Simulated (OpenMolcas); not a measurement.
## Single-point calculation, with input and output: NH3

- system: NH3, multiplicity 3
- method: HF/STO-3G, UHF (OpenMolcas 26.06)

The geometry is that of the parent species in another charge or spin state. The geometry comes from this level: GFN2-xTB.

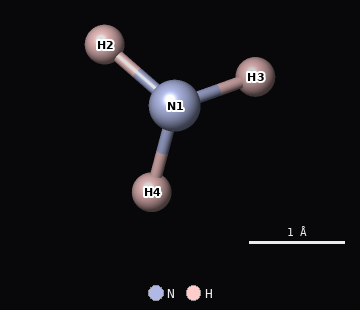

Figure 1. The input geometry (ball-and-stick view, seen at a tilt; atoms are numbered from 1 in the order of the input). Bond lengths as drawn: H–N 1.01 Å.

## Input
```
* H3N Hartree-Fock

&GATEWAY
  BasLib=$CurrDir
  BasisSet
  N.STO-3G....
  N1 -0.068160 0.242830 0.108060 angstrom
  End of Basis
  BasisSet
  H.STO-3G....
  H2 0.491930 -0.300470 0.753380 angstrom
  H3 -0.891960 -0.300620 -0.118350 angstrom
  H4 0.468190 0.358250 -0.743090 angstrom
  End of Basis

&SEWARD

&SCF
  UHF
  Spin=3
  Thresholds=1e-10 1e-07 1e-07 1e-05
  PrOrbitals=1 1
```

Run on 1 thread of Intel Xeon (Sapphire Rapids), 16 GiB of memory available, shared host.

Run as:
```bash
export MOLCAS_MEM=1860
pymolcas job.input > job.log
```

## The program's output
```
--- Start Module: gateway ---

                                              &GATEWAY

                       available to each process: 1.9 GB of memory, 1 thread

 Basis Set     1 Label: N.STO-3G....
 Basis set is read from library:.
 basistype.tbl is not found

 Basis Set     2 Label: H.STO-3G....
 Basis set is read from library:.
 basistype.tbl is not found

++    Symmetry information:
      ---------------------

                    Character Table for C1

                             E
                    a        1  x, y, xy, Rz, z, xz, Ry, yz, Rx, I
--

++    Basis set information:
      ----------------------

      Basis set label: N.STO-3G.........

      Electronic valence basis set:
      ------------------
      Associated Effective Charge   7.000000 au
      Associated Actual Charge      7.000000 au
      Nuclear Model: Point charge

      Shell  nPrim  nBasis  Cartesian Spherical Contaminant
         s       6       2        X
         p       3       1        X

      Basis set label: H.STO-3G.........

      Electronic valence basis set:
      ------------------
      Associated Effective Charge   1.000000 au
      Associated Actual Charge      1.000000 au
      Nuclear Model: Point charge

      Shell  nPrim  nBasis  Cartesian Spherical Contaminant
         s       3       1        X
--

++    Molecular structure info:
      -------------------------

                    ************************************************
                    **** Cartesian Coordinates / bohr, angstrom ****
                    ************************************************

     Center  Label                x              y              z                     x              y              z
        1      N1              -0.128804       0.458882       0.204204             -0.068160       0.242830       0.108060
        2      H2               0.929613      -0.567806       1.423682              0.491930      -0.300470       0.753380
        3      H3              -1.685560      -0.568089      -0.223649             -0.891960      -0.300620      -0.118350
        4      H4               0.884751       0.676994      -1.404237              0.468190       0.358250      -0.743090

                    ***************************************
                    *    InterNuclear Distances / bohr    *
                    ***************************************

               1 N1            2 H2            3 H3            4 H4
    1 N1       0.000000
    2 H2       1.913495        0.000000
    3 H3       1.913431        3.090765        0.000000
    4 H4       1.913621        3.090091        3.090391        0.000000

                    *******************************************
                    *    InterNuclear Distances / angstrom    *
                    *******************************************

               1 N1            2 H2            3 H3            4 H4
    1 N1       0.000000
    2 H2       1.012578        0.000000
    3 H3       1.012544        1.635563        0.000000
    4 H4       1.012645        1.635206        1.635365        0.000000

                    **************************************
                    *    Valence Bond Angles / degree    *
                    **************************************
                          Atom centers                 Phi
                      2 H2       1 N1       3 H3       107.73
                      2 H2       1 N1       4 H4       107.69
                      3 H3       1 N1       4 H4       107.71
--

            Nuclear Potential Energy             11.94530687 au

--- Stop Module: gateway /rc=_RC_ALL_IS_WELL_ ---

--- Start Module: seward ---

                                              &SEWARD

                       available to each process: 1.9 GB of memory, 1 thread

               SEWARD will generate:
                  Multipole Moment integrals up to order  2
                  Kinetic Energy integrals
                  Nuclear Attraction integrals (point charge)
                  One-Electron Hamiltonian integrals
                  Velocity integrals
                  Orbital angular momentum around ( -0.0983   0.3502   0.1559 )
                  Velocity quadrupole around ( -0.0983   0.3502   0.1559 )
                  Two-Electron Repulsion integrals

                   Integrals are discarded if absolute value <: 1.00E-14
                   Integral cutoff threshold is set to       <: 1.00E-16

            Nuclear Potential Energy             11.94530687 au

      Basis set specifications :
      Symmetry species         a
      Basis functions            8

--- Stop Module: seward /rc=_RC_ALL_IS_WELL_ ---

--- Start Module: scf ---

                                                &SCF

                       available to each process: 1.9 GB of memory, 1 thread

++    Input section:
      --------------

      Header of the integral files:

      Cartesian coordinates in angstrom:
      -----------------------------------------------------
      No.  Label        X            Y            Z
      -----------------------------------------------------
       1   N1        -0.06816000   0.24283000   0.10806000
       2   H2         0.49193000  -0.30047000   0.75338000
       3   H3        -0.89196000  -0.30062000  -0.11835000
       4   H4         0.46819000   0.35825000  -0.74309000
      -----------------------------------------------------
      Nuclear repulsion energy =   11.94530687
--

++    Orbital specifications:
      -----------------------

      Symmetry species               1
                                     a
      Frozen orbitals                0
      Start temperature = 0.500
      End temperature   = 0.010
      Temperature Factor= 0.460
      Deleted orbitals               0
      Total number of orbitals       8
      Number of basis functions      8
--

      Molecular charge                           0.000

++    Optimization specifications:
      ----------------------------

      SCF Algorithm: Conventional USCF
      D(i)-D(i-1) density differences are used
      Number of density matrices in core                 5
      Maximum number of NDDO SCF iterations            400
      Maximum number of HF SCF iterations              400
      Threshold for SCF energy change             1.00E-10
      Threshold for density matrix                1.00E-07
      Threshold for Fock matrix                   1.00E-07
      Threshold for linear dependence             1.00E-09
      Threshold at which DIIS is turned on        1.50E-01
      Maximum depth in the DIIS procedure                5
      Maximum depth in the BFGS Hessian update          30
      Threshold at which QNR/C2DIIS is turned on  7.50E-02
      Threshold for Norm(delta) (QNR/C2DIIS)      1.00E-05
      All orbitals punched on: UHFORB
--

      Input vectors read from INPORB
      Orbital file label: *Guess orbitals

++ Convergence information
                               UHF SCF        iterations: Energy and convergence statistics

Iter     Tot. SCF        One-elec.       Two-elec.     Energy      Max Dij or  Max Fij      DNorm      TNorm      AccCon     Time
         Energy          Energy          Energy        Change      Delta Norm                                                in Sec.
   1   -52.894194365   -96.537924544    31.698423311   0.00E+00    1.02E-01*   1.83E-01*    5.96E+00   1.87E+01   None         0.
   2   -54.254131134   -98.233765463    32.034327462  -1.36E+00*   5.15E-02*   4.41E-02*    2.65E+00   1.87E+01   EDIIS        0.
   3   -54.683810364   -98.056078313    31.426961082  -4.30E-01*   2.57E-02*   2.93E-02*    1.05E+00   1.86E+01   EDIIS        0.
   4   -54.881620593   -98.013905310    31.186977850  -1.98E-01*   3.68E-02*   2.51E-02*    2.00E+00   1.85E+01   EDIIS        0.
   5   -54.980266293   -98.041210867    31.115637706  -9.86E-02*   3.07E-02*   1.87E-02*    1.99E+00   1.85E+01   EDIIS        0.
   6   -54.982940432   -98.040098552    31.111851252  -2.67E-03*   1.58E-02*   9.57E-03*    7.86E-02   1.85E+01   EDIIS        0.

       Fermi aufbau procedure completed!
      nOcc(alpha)=    6
      nOcc(beta) =    4

   7   -54.983446443   -98.038520881    31.109767570  -5.06E-04*   4.75E-03*   1.58E-02*    4.58E-02   1.85E+01   c2DIIS       0.
   8   -54.983771152   -98.037493011    31.108414991  -3.25E-04*   2.35E-03*   1.32E-03*    1.00E-02   1.85E+01   QNRc2DIIS    0.
   9   -54.983773985   -98.038313649    31.109232796  -2.83E-06*   1.90E-03*   4.68E-04*    3.57E-03   1.85E+01   QNRc2DIIS    0.
  10   -54.983774721   -98.038949289    31.109867700  -7.36E-07*   6.36E-04*   8.41E-05*    2.86E-03   1.85E+01   QNRc2DIIS    0.
  11   -54.983774780   -98.038923656    31.109842008  -5.92E-08*   1.12E-04*   2.92E-05*    9.76E-04   1.85E+01   QNRc2DIIS    0.
  12   -54.983774782   -98.038918795    31.109837145  -2.01E-09*   8.55E-06    1.72E-06*    1.76E-04   1.85E+01   QNRc2DIIS    0.
  13   -54.983774782   -98.038915564    31.109833914  -2.07E-11    5.99E-06    1.68E-06*    3.28E-05   1.85E+01   QNRc2DIIS    0.
  14   -54.983774783   -98.038914952    31.109833302  -1.43E-11    3.48E-04*   1.65E-06*    2.33E-05   1.85E+01   QNRc2DIIS    0.
  15   -54.983774783   -98.038915190    31.109833540  -4.09E-10*   5.11E-07    1.66E-07*    1.36E-03   1.85E+01   QNRc2DIIS    0.
  16   -54.983774783   -98.038915210    31.109833559  -2.84E-14    7.94E-08    4.35E-08     1.76E-06   1.85E+01   QNRc2DIIS    0.

       Convergence after  16 Iterations
--

 *****************************************************************************************************************************
 *                                             SCF/KS-DFT Program, Final results                                             *
 *                                                       Final Results                                                       *
 *****************************************************************************************************************************

::    Total SCF energy                                -54.9837747829
      One-electron energy                             -98.0389152095
      Two-electron energy                              31.1098335590
      Nuclear repulsion energy                         11.9453068676
      Kinetic energy (interpolated)                    56.1856904560
      Virial theorem                                    0.9786081534
      Total spin, S(S+1)                                2.0029579902
      Total spin, S                                     1.0009856729
      Max non-diagonal density matrix element           0.0000000524
      Max non-diagonal Fock matrix element              0.0000000229

      All orbitals with orbital energies smaller than  E(LUMO)+0.5 are printed

++    Molecular orbitals:
      -------------------

      Title: UHF orbitals (alpha)

      Molecular orbitals for symmetry species 1: a

          Orbital            1         2         3         4         5         6         7         8
          Energy          -15.4160   -1.2151   -0.6420   -0.6418   -0.5792    0.1714    0.6115    0.6117
          Occ. No.          1.0000    1.0000    1.0000    1.0000    1.0000    1.0000    0.0000    0.0000

--

      All orbitals with orbital energies smaller than  E(LUMO)+0.5 are printed

++    Molecular orbitals:
      -------------------

      Title: UHF orbitals (beta)

      Molecular orbitals for symmetry species 1: a

          Orbital            1         2         3         4         5
          Energy          -15.3564   -1.0114   -0.5645   -0.5643    0.2026
          Occ. No.          1.0000    1.0000    1.0000    1.0000    0.0000

--

++    Molecular charges:
      ------------------

      Mulliken charges per centre and basis function type
      ---------------------------------------------------

                            N1                      H2                      H3                      H4
                     alpha        beta       alpha        beta       alpha        beta       alpha        beta
      1s           2.0000      1.7145      0.6161      0.3440      0.6164      0.3439      0.6164      0.3439
      2px          0.6016      0.5839      0.0000      0.0000      0.0000      0.0000      0.0000      0.0000
      2pz          0.6413      0.5268      0.0000      0.0000      0.0000      0.0000      0.0000      0.0000
      2py          0.9081      0.1429      0.0000      0.0000      0.0000      0.0000      0.0000      0.0000
      Total        4.1510      2.9681      0.6161      0.3440      0.6164      0.3439      0.6164      0.3439
      Total              7.1191                  0.9601                  0.9603                  0.9604

      Charge           -0.1191                  0.0399                  0.0397                  0.0396

      Total electronic charge=   10.000000

      Total            charge=   -0.000000
--

++    Molecular orbitals:
      -------------------

      Title: Natural orbitals

      Molecular orbitals for symmetry species 1: a

          Orbital            1         2         3         4         5         6         7         8
          Energy          -15.3862   -1.1088   -0.6027   -0.6027   -0.1830    0.4471    0.6811    0.6811
          Occ. No.          2.0000    2.0000    1.9993    1.9993    1.0000    1.0000    0.0007    0.0007

--

++    Molecular properties:
      ---------------------

      Charge (e):
                      =   -0.0000
      Dipole Moment (debye):
      Origin of the operator (angstrom)=   -0.0520    0.1853    0.0825
                   X= -5.0671E-02               Y=  1.8213E-01               Z=  8.2452E-02           Total=  2.0624E-01
      Quadrupole Moment (debye*angstrom):
      Origin of the operator (angstrom)=   -0.0520    0.1853    0.0825
                  XX= -7.4703E+00              XY= -1.3902E-01              XZ= -6.0899E-02              YY= -7.0145E+00
                  YZ=  2.1953E-01              ZZ= -7.4112E+00
      In traceless form (debye*angstrom)
                  XX= -2.5738E-01              XY= -2.0853E-01              XZ= -9.1349E-02              YY=  4.2623E-01
                  YZ=  3.2930E-01              ZZ= -1.6885E-01
--

--- Stop Module: scf /rc=_RC_ALL_IS_WELL_ ---

.##################.
.# Happy landing! #.
.##################.

    Timing: Wall=1.52 User=1.17 System=0.31
```

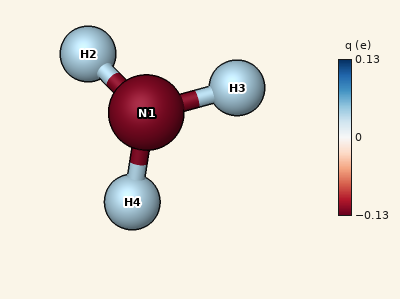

Figure 2. Mulliken charges, as the colour of each atom (ball-and-stick view, seen at a tilt; atoms are numbered from 1 in the order of the input). By element: N −0.12 and H +0.04 e.

## Summary

- outcome: converged
- total energy: −54.983775 hartree
- basis functions: 8
- ⟨S²⟩: 2.003
- dipole moment: 0.21 debye
- wall time: 1.7 s
- peak memory: 0.37 GiB
